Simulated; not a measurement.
# Relaxation around Al on the Ca site in CaO

Al on the Ca site in CaO, a crystal with space group Fm3̄m: charge state +1, in a supercell of 64 atoms. The atoms were relaxed with PBE.

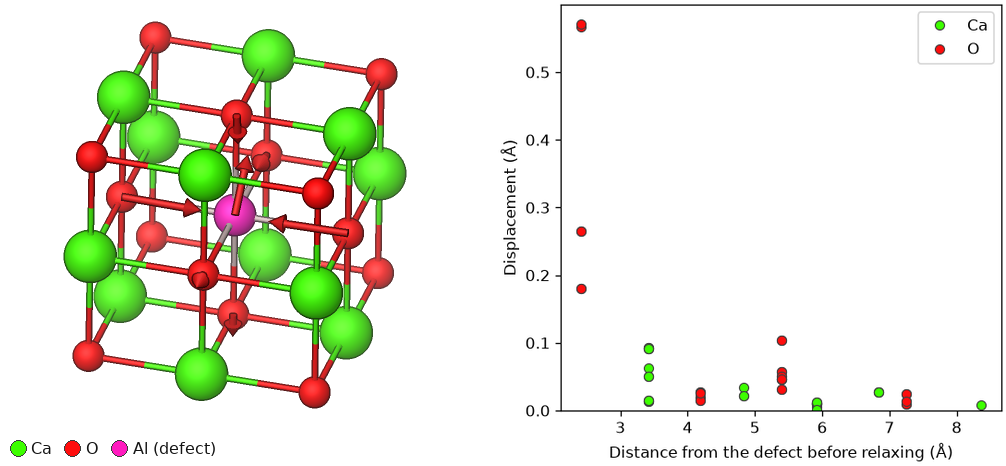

Left: the surroundings of the defect before relaxing, with arrows 3 times as long as the displacements. Right: how far each other atom moves.

The nearest neighbours of the Al atom are six O. Some of them move toward it and others away: O from 2.42 Å to 1.86–2.92 Å. Al itself leaves the site's centre by 0.44 Å. The largest displacement of another atom is 0.57 Å; beyond 4.8 Å, half the shortest distance between a defect and its periodic image, no atom moves by more than 0.11 Å.

The run (relaxation of atoms, PBE, Ca31AlO32, 64 atoms, charge +1, k-mesh 1×1×1, cutoff 420 eV) took 73 s on 4 threads of Arm Neoverse V1, shared host.
